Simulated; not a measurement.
Consider CaBI5.

Input file:

```
crystal:
  lattice:
    - [5.4022829396, 0.0, 0.0]
    - [0.0, 5.4022829396, 0.0]
    - [0.0, 0.0, 7.8137154594]
  atoms:
    - { symbol: Ca, position: [0.0, 0.0, 0.5] }
    - { symbol: B, position: [0.5, 0.5, 0.0] }
    - { symbol: I, position: [0.0, 0.0, 0.0] }
    - { symbol: I, position: [0.5, 0.0, 0.7238217045] }
    - { symbol: I, position: [0.0, 0.5, 0.7238217045] }
    - { symbol: I, position: [0.5, 0.0, 0.2761782955] }
    - { symbol: I, position: [0.0, 0.5, 0.2761782955] }
kpoints:
  mp_grid: { grid: [4, 4, 4] }
hamiltonian:
  xc: r2scan
  dispersion: rvv10
scf:
  occupations: { method: fermi_dirac, width: 0.03 }
relax:
  f_tol: 0.01
  cell: {}
  max_steps: 120
output:
  write_density: true
  write_potential: true
  elf: true
  volumetric_format: npy
```

Command:

```sh
dft run input.yaml --threads 4 --pin off --max-ram 4608MiB --backend cpu --events-out ev --progress --plain --runs-dir out
```

Below, planes, directions and counts refer to the conventional cell (a = 5.51 Å, b = 5.51 Å, c = 7.96 Å, α = 90.00°, β = 90.00°, γ = 90.00°).

The fields are those of the run's last geometry, not of the input's.

Space group P4/mmm; a cell that goes back to a database of computed crystals (as listed there, or changed since), not necessarily the ambient phase; started from the SiSnPd5-123 prototype, which need not be the ambient phase.

All numbers below come from DFT, r2SCAN+rVV10, plane waves, PAW.

Predict the valence pseudo-density and electron localisation function between the atoms.

Answer. Ca–I (3.27 Å): ρ is about 0.15 e/Å³ halfway, with its minimum of 0.11 e/Å³ about 1.4 Å from Ca; the ELF peaks at about 0.80 in the valence shell of I, 1.3 Å from its nucleus, and drops to about 0.05 between the two atoms (a closed-shell, largely ionic contact).
B–I (3.54 Å): ρ at the midpoint is about 0.09 e/Å³, with its minimum of 0.07 e/Å³ about 1.5 Å from B; the ELF is about 0.30 at the midpoint and 0.10 at its lowest between the atoms; no shared electron pair shows on this line.

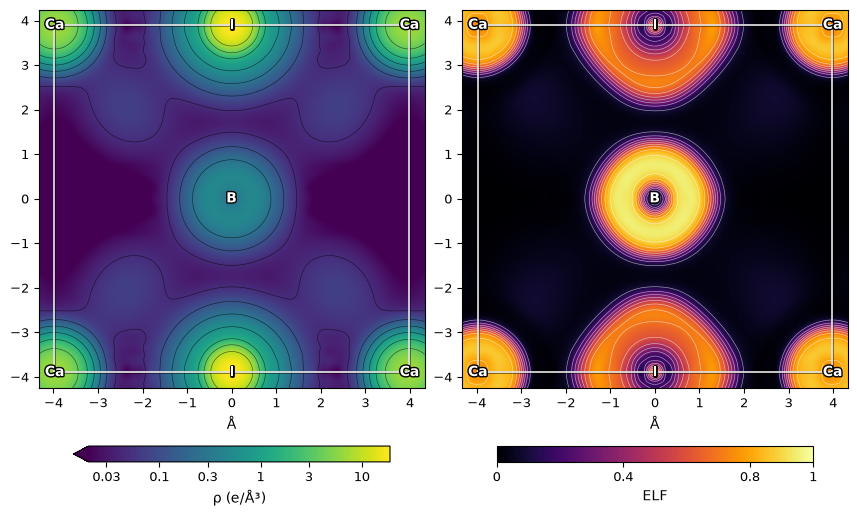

Computed valence pseudo-density and electron localisation function on the (110) plane of the conventional cell, in this order. 

In a PAW calculation such maps are meaningful between the atoms, not at the nuclei.

Run time: the r2SCAN+rVV10 relaxation behind this (7 atoms in its input) took 50 s of wall time on 4 threads of Intel Xeon Platinum 8488C (Sapphire Rapids), with a peak memory of 1.5 GiB. The host was shared, and the program was a development build.
